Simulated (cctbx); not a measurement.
# Bonding in the diffraction of AlPt

AlPt, cubic, space group Pm3̄m (No. 221), with a = 3.094 Å. Static structure factors of the conventional cell, from a PBE density from GPAW (a 450 eV cutoff and 8 × 8 × 8 k-points), are set against those of free spherical atoms at the same places. The cell and the atoms were relaxed with PBE first. The right panel gives the relative changes of the structure factors for X-rays and for electrons, without the weakest reflections.

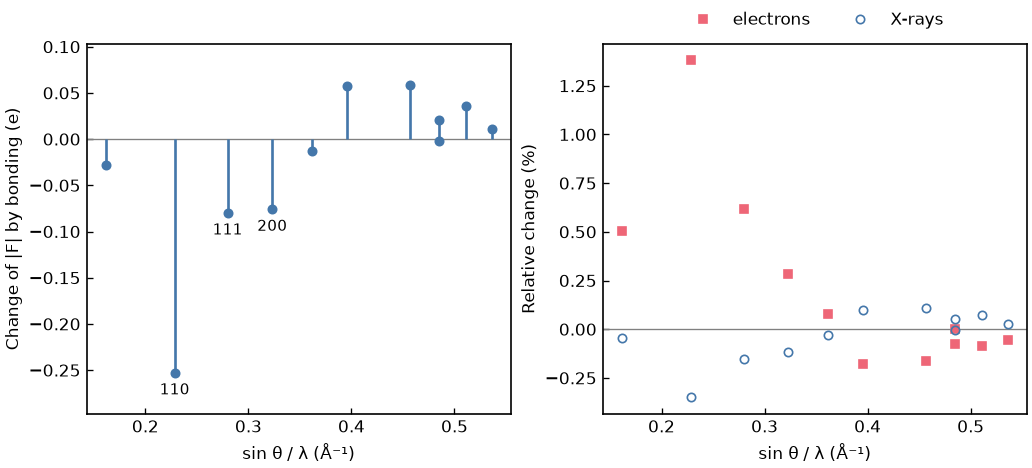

Among the reflections shown the largest change is on 110: |F| goes from 72.70 to 72.45 e, a change of −0.3 %. Past 0.32 Å⁻¹ no reflection shown changes by more than 0.08 e. The outer electrons, which bonding moves, are spread out in space, so they scatter to low angles; the compact cores rule the rest. Electrons feel the nuclei and the electrons together, and at low angles the two nearly cancel, so the same change of density weighs more: for electrons the structure factor of 110 changes by 1.4 %, for X-rays by −0.3 %.

```
reflection  d (Å)  free atoms (e)  crystal (e)  change (e)
       100  3.094           59.51        59.48      −0.028
       110  2.188           72.70        72.45      −0.253
       111  1.786           51.92        51.84      −0.080
       200  1.547           64.48        64.40      −0.076
       210  1.384           47.15        47.14      −0.013
       211  1.263           58.92        58.98       0.058
       220  1.094           54.69        54.75       0.059
       221  1.031           41.24        41.24      −0.002
```

Values given without a source come from calculations.

Measured cost of this study's runs, whether or not they are used above (AlPt), all on 1 thread of Intel Xeon at 2.80GHz (Skylake/Cascade Lake), shared host:

| program | run | level | atoms | k-mesh | cutoff | wall time |
| --- | --- | --- | --- | --- | --- | --- |
| GPAW | SCF and density | PBE | 2 | 8×8×8 | 450 eV | 19 s |
| cctbx | structure factors | – | – | – | – | 0.55 s |

Each time is that of one step. Some steps read the files of earlier runs, which need not all be listed here.
